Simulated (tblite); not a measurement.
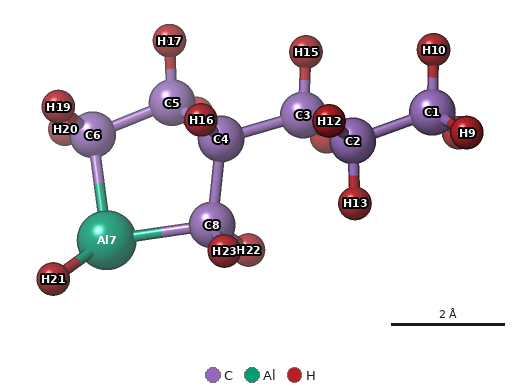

The starting structure (ball-and-stick view, seen at a tilt; atoms are numbered from 1 in the order of the input). Sticks mark near contacts. Bond lengths as drawn: Al–C 1.96 Å, Al–H 1.59 Å, C–C 1.51 to 1.55 Å and C–H 1.09 to 1.13 Å.

C7H15Al: geometry relaxation (part 1 of 2)

- system: C7H15Al
- method: GFN2-xTB geometry optimisation, gas phase (tblite 0.8.0)

It belongs to a series of runs on one base structure; here: H on C replaced by nPr.

Log
```
step      E/eV     max force
  0    -643.51267    1.776
  1    -643.67896    1.541
  2    -643.81765    1.127
  3    -643.91451    0.855
  4    -644.00958    0.609
  5    -644.05228    0.404
  6    -644.08307    0.339
  7    -644.09957    0.272
  8    -644.10969    0.241
  9    -644.11896    0.224
 10    -644.12926    0.241
 11    -644.13889    0.205
 12    -644.14696    0.198
 13    -644.15358    0.177
 14    -644.15957    0.171
 15    -644.16565    0.165
 16    -644.17209    0.172
 17    -644.17843    0.152
 18    -644.18382    0.136
 19    -644.18788    0.127
 20    -644.19118    0.113
 21    -644.19433    0.119
 22    -644.19760    0.125
 23    -644.20091    0.123
 24    -644.20375    0.120
 25    -644.20573    0.081
 26    -644.20709    0.085
 27    -644.20819    0.083
 28    -644.20921    0.087
 29    -644.21020    0.083
 30    -644.21119    0.070
 31    -644.21223    0.076
 32    -644.21329    0.075
 33    -644.21422    0.078
 34    -644.21496    0.078
 35    -644.21562    0.076
 36    -644.21636    0.065
 37    -644.21730    0.102
 38    -644.21837    0.112
 39    -644.21938    0.079
 40    -644.22016    0.067
 41    -644.22073    0.068
 42    -644.22126    0.068
 43    -644.22195    0.078
 44    -644.22285    0.086
 45    -644.22392    0.096
 46    -644.22506    0.069
 47    -644.22622    0.082
 48    -644.22720    0.082
 49    -644.22787    0.059
 50    -644.22827    0.037
 51    -644.22853    0.038
 52    -644.22877    0.043
 53    -644.22903    0.035
 54    -644.22930    0.036
 55    -644.22951    0.031
 56    -644.22971    0.031
 57    -644.22992    0.039
 58    -644.23017    0.041
 59    -644.23042    0.032
 60    -644.23065    0.031
 61    -644.23084    0.028
 62    -644.23101    0.030
 63    -644.23117    0.026
 64    -644.23133    0.028
 65    -644.23146    0.025
 66    -644.23157    0.021
 67    -644.23168    0.026
 68    -644.23182    0.026
 69    -644.23198    0.034
 70    -644.23216    0.029
 71    -644.23233    0.029
 72    -644.23247    0.029
 73    -644.23260    0.025
 74    -644.23270    0.021
 75    -644.23278    0.017
 76    -644.23283    0.015
 77    -644.23288    0.017
 78    -644.23294    0.021
 79    -644.23300    0.016
 80    -644.23304    0.012
 81    -644.23307    0.011
 82    -644.23309    0.010
 83    -644.23310    0.008
```

Trajectory as extended XYZ (Å, eV, eV/Å), 10 of the 84 frames kept, from step=0 to step=83
```
23
Properties=species:S:1:pos:R:3:forces:R:3 step=0 energy=-643.51267
C    -3.3981    0.0475    0.1056   -0.8350   0.2020   0.0710
C    -2.0224   -0.3488   -0.3885    0.4890  -0.4330   0.5190
C    -0.9159    0.4586    0.3318   -0.4350   0.5400  -0.3990
C     0.4845    0.1443   -0.2134    0.0910  -0.3360   0.7260
C     1.5268    1.1101    0.3889    0.0480   0.4830  -0.1500
C     2.9378    0.6751   -0.0044    1.2530   0.5430   0.7990
Al    2.8657   -1.2825   -0.0017   -0.1930  -0.0500  -1.7650
C     0.9103   -1.3054    0.1133   -0.3990  -0.5710   0.2870
H    -4.1695   -0.5619   -0.4144    0.4080   0.4520   0.3820
H    -3.6001    1.1218   -0.1079    0.1020  -0.7490   0.2030
H    -3.5017   -0.1248    1.1982    0.0800   0.1560  -0.7110
H    -1.9625   -0.1915   -1.4749    0.0840  -0.0800   0.3050
H    -1.8795   -1.4350   -0.1664   -0.0010   0.7140  -0.3040
H    -0.9634    0.2713    1.4212    0.0510   0.0470  -0.5070
H    -1.1314    1.5524    0.1652    0.2100  -0.8550   0.1900
H     0.4814    0.2741   -1.2988    0.0640  -0.0380   0.0400
H     1.3444    2.1468    0.0139   -0.0420  -0.6080   0.3550
H     1.4409    1.1192    1.4915   -0.1080  -0.0380  -0.4650
H     3.2056    1.0354   -1.0141    0.0430   0.0340   0.4960
H     3.6853    1.0541    0.7443   -0.4010   0.4070  -0.7310
H     3.5606   -2.1150   -1.1602    0.1980  -0.1150   0.6280
H     0.6054   -1.6122    1.1364   -0.5490   0.1780  -0.4340
H     0.4912   -2.0065   -0.6277   -0.1560   0.1170   0.4650
23
Properties=species:S:1:pos:R:3:forces:R:3 step=9 energy=-644.11896
C    -3.4053    0.0503    0.1082    0.1280  -0.0380  -0.0430
C    -2.0087   -0.3508   -0.3745   -0.0670   0.0990   0.0360
C    -0.9101    0.4610    0.3223    0.0430  -0.0960  -0.0790
C     0.4989    0.1108   -0.1859    0.0030  -0.0240  -0.0060
C     1.5476    1.0938    0.4031    0.0120  -0.1080  -0.0630
C     3.0076    0.7212    0.0341   -0.0840  -0.1070  -0.1230
Al    2.7965   -1.2309   -0.2691    0.0050  -0.0230   0.0590
C     0.8603   -1.3621    0.1344    0.0710   0.0220  -0.0680
H    -4.1635   -0.5430   -0.4001    0.0140   0.0230   0.0240
H    -3.5987    1.1028   -0.0989    0.0330  -0.0650   0.0240
H    -3.5037   -0.1142    1.1816    0.0260   0.0230  -0.0830
H    -1.9431   -0.1927   -1.4592    0.0020  -0.0410   0.1730
H    -1.8602   -1.4173   -0.1775   -0.0210   0.1260  -0.0420
H    -0.9570    0.2721    1.4024    0.0140   0.0650  -0.1460
H    -1.1014    1.5261    0.1568    0.0210  -0.0390   0.0240
H     0.5162    0.2372   -1.2823    0.0220  -0.0180   0.1410
H     1.3216    2.0992    0.0364   -0.0790   0.0120   0.0910
H     1.4322    1.1021    1.4911    0.0530  -0.0470  -0.0880
H     3.2463    1.1168   -0.9668   -0.0590   0.2150   0.0210
H     3.7087    1.2089    0.7149   -0.0390  -0.0230   0.0130
H     3.6718   -2.2150   -1.0910    0.0070   0.0290   0.1240
H     0.4793   -1.6159    1.1303    0.0840  -0.0100  -0.0320
H     0.3597   -2.0335   -0.5726   -0.1890   0.0230   0.0420
23
Properties=species:S:1:pos:R:3:forces:R:3 step=18 energy=-644.18382
C    -3.3916    0.0613    0.1092    0.0890  -0.0280  -0.0370
C    -2.0026   -0.3424   -0.3786   -0.0450   0.0530   0.0100
C    -0.8954    0.4603    0.3051   -0.0240  -0.0490  -0.0440
C     0.5027    0.0879   -0.1997   -0.0810   0.0310  -0.0030
C     1.5397    1.0609    0.3976   -0.0730  -0.0230   0.0490
C     2.9852    0.7455   -0.0411   -0.0650  -0.0180  -0.0400
Al    2.7735   -1.2193   -0.3209    0.0380   0.0200  -0.0080
C     0.8452   -1.3902    0.1075    0.0050   0.1000  -0.0380
H    -4.1482   -0.5338   -0.3976   -0.0390   0.0330   0.0260
H    -3.5822    1.1133   -0.0956    0.0010  -0.0300   0.0200
H    -3.4807   -0.1063    1.1816   -0.0070   0.0300  -0.0450
H    -1.9371   -0.1884   -1.4621   -0.0180  -0.0420   0.1070
H    -1.8616   -1.4075   -0.1767   -0.0190   0.0730  -0.0430
H    -0.9372    0.2909    1.3867   -0.0120   0.0160  -0.0850
H    -1.0644    1.5269    0.1300   -0.0410  -0.0150   0.0000
H     0.5358    0.2210   -1.2946   -0.0360  -0.0190   0.0960
H     1.2544    2.0736    0.1051    0.0160   0.0860   0.0360
H     1.4762    1.0091    1.4848   -0.0390  -0.0660   0.0780
H     3.2002    1.2894   -0.9693    0.0500   0.0130  -0.0580
H     3.6705    1.1560    0.7047    0.1110  -0.0230  -0.0250
H     3.7334   -2.2361   -0.9497    0.0990  -0.0740   0.0060
H     0.5602   -1.6244    1.1420    0.0200   0.0480  -0.0250
H     0.2195   -2.0204   -0.5309    0.0700  -0.1140   0.0230
23
Properties=species:S:1:pos:R:3:forces:R:3 step=28 energy=-644.20921
C    -3.3965    0.0722    0.1078    0.0000  -0.0010  -0.0040
C    -2.0177   -0.3408   -0.3878    0.0260   0.0070   0.0100
C    -0.9108    0.4621    0.2901    0.0430  -0.0100  -0.0140
C     0.4890    0.0928   -0.2125    0.0030  -0.0060   0.0090
C     1.5310    1.0463    0.4114   -0.0270  -0.0280   0.0160
C     2.9653    0.7545   -0.0889   -0.0170   0.0020   0.0060
Al    2.7927   -1.2171   -0.3613   -0.0320   0.0420   0.0450
C     0.8620   -1.3788    0.0914   -0.0070   0.0320  -0.0140
H    -4.1691   -0.5106   -0.3862   -0.0410  -0.0100  -0.0130
H    -3.5776    1.1253   -0.0929   -0.0080   0.0260  -0.0060
H    -3.4765   -0.0903    1.1801   -0.0130   0.0060   0.0200
H    -1.9536   -0.1938   -1.4695   -0.0270  -0.0080   0.0170
H    -1.8730   -1.4029   -0.1849   -0.0300  -0.0100  -0.0140
H    -0.9542    0.3032    1.3719   -0.0090  -0.0170  -0.0370
H    -1.0849    1.5274    0.1093    0.0010  -0.0180  -0.0060
H     0.5179    0.2366   -1.3038    0.0090   0.0010   0.0460
H     1.2363    2.0782    0.1989    0.0400  -0.0010  -0.0280
H     1.4827    0.9231    1.4956    0.0570  -0.0590   0.0290
H     3.1695    1.3553   -0.9833   -0.0150  -0.0180  -0.0450
H     3.6902    1.0978    0.6568    0.0100   0.0500   0.0060
H     3.8093   -2.2659   -0.8509    0.0260  -0.0080   0.0010
H     0.6274   -1.5905    1.1434    0.0050   0.0090  -0.0120
H     0.2360   -2.0571   -0.4968    0.0070   0.0190  -0.0120
23
Properties=species:S:1:pos:R:3:forces:R:3 step=37 energy=-644.21730
C    -3.4080    0.0823    0.1086    0.0110   0.0080  -0.0060
C    -2.0336   -0.3443   -0.3932    0.0530   0.0080   0.0080
C    -0.9156    0.4533    0.2798    0.0500  -0.0050  -0.0010
C     0.4929    0.0927   -0.2115   -0.0030  -0.0100  -0.0260
C     1.5412    1.0293    0.4281   -0.0400  -0.0190  -0.0030
C     2.9685    0.7617   -0.1053   -0.0190   0.0190   0.0100
Al    2.8099   -1.2121   -0.3534   -0.0710   0.0320   0.0660
C     0.8722   -1.3771    0.0828   -0.0320   0.0200  -0.0070
H    -4.1892   -0.4940   -0.3814   -0.0110  -0.0060  -0.0060
H    -3.5810    1.1363   -0.0953   -0.0020   0.0240  -0.0070
H    -3.4895   -0.0743    1.1820    0.0090  -0.0030   0.0070
H    -1.9808   -0.2003   -1.4753    0.0080   0.0100  -0.0010
H    -1.9026   -1.4093   -0.1941    0.0070   0.0040   0.0120
H    -0.9629    0.2905    1.3603   -0.0090   0.0210  -0.0090
H    -1.0886    1.5186    0.0946    0.0000  -0.0330   0.0330
H     0.5300    0.2512   -1.2983    0.0060  -0.0050  -0.0250
H     1.2493    2.0688    0.2529   -0.0110  -0.0110   0.0440
H     1.5260    0.8547    1.5068   -0.0180   0.0250   0.0130
H     3.1335    1.3514   -1.0155   -0.0110  -0.0130  -0.0400
H     3.6963    1.1422    0.6200    0.0220   0.0120  -0.0300
H     3.8438   -2.2616   -0.7944    0.0380  -0.0290  -0.0130
H     0.6451   -1.5801    1.1387    0.0000  -0.0440  -0.0200
H     0.2382   -2.0529   -0.4992    0.0230  -0.0050   0.0010
23
Properties=species:S:1:pos:R:3:forces:R:3 step=46 energy=-644.22506
C    -3.4040    0.0996    0.1045    0.0100  -0.0110  -0.0020
C    -2.0327   -0.3417   -0.3945    0.0440   0.0180  -0.0110
C    -0.9093    0.4474    0.2765    0.0030   0.0150   0.0510
C     0.4994    0.0870   -0.2115   -0.0470  -0.0130   0.0190
C     1.5409    1.0170    0.4505   -0.0480  -0.0490  -0.0100
C     2.9582    0.7748   -0.1185   -0.0370   0.0040  -0.0080
Al    2.8179   -1.2085   -0.3170   -0.0220   0.0310   0.0210
C     0.8714   -1.3891    0.0743   -0.0080   0.0410  -0.0160
H    -4.1906   -0.4729   -0.3818   -0.0020  -0.0110  -0.0060
H    -3.5734    1.1543   -0.1035    0.0290  -0.0060   0.0060
H    -3.4827   -0.0558    1.1783   -0.0110   0.0170   0.0120
H    -1.9759   -0.1962   -1.4750    0.0010  -0.0190  -0.0440
H    -1.9102   -1.4074   -0.1910   -0.0040   0.0220  -0.0120
H    -0.9590    0.2819    1.3547    0.0080  -0.0150   0.0640
H    -1.0838    1.5142    0.1061    0.0190  -0.0090  -0.0280
H     0.5459    0.2562   -1.2976    0.0010  -0.0170   0.0320
H     1.2281    2.0594    0.3246    0.0440  -0.0510  -0.0040
H     1.5394    0.8003    1.5229    0.0170   0.0270  -0.0020
H     3.0567    1.3119   -1.0720    0.0040   0.0160   0.0130
H     3.7070    1.2184    0.5481   -0.0400  -0.0090  -0.0390
H     3.8738   -2.2496   -0.7317    0.0180  -0.0200   0.0070
H     0.6262   -1.6149    1.1230   -0.0170   0.0110  -0.0580
H     0.2520   -2.0591   -0.5318    0.0380   0.0250   0.0140
```

The GFN2-xTB geometry optimisation behind this (23 atoms in its input) took 1.2 s (wall time) on one thread of Arm Neoverse N1, with a peak memory of 0.18 GiB. The host was shared with other jobs.
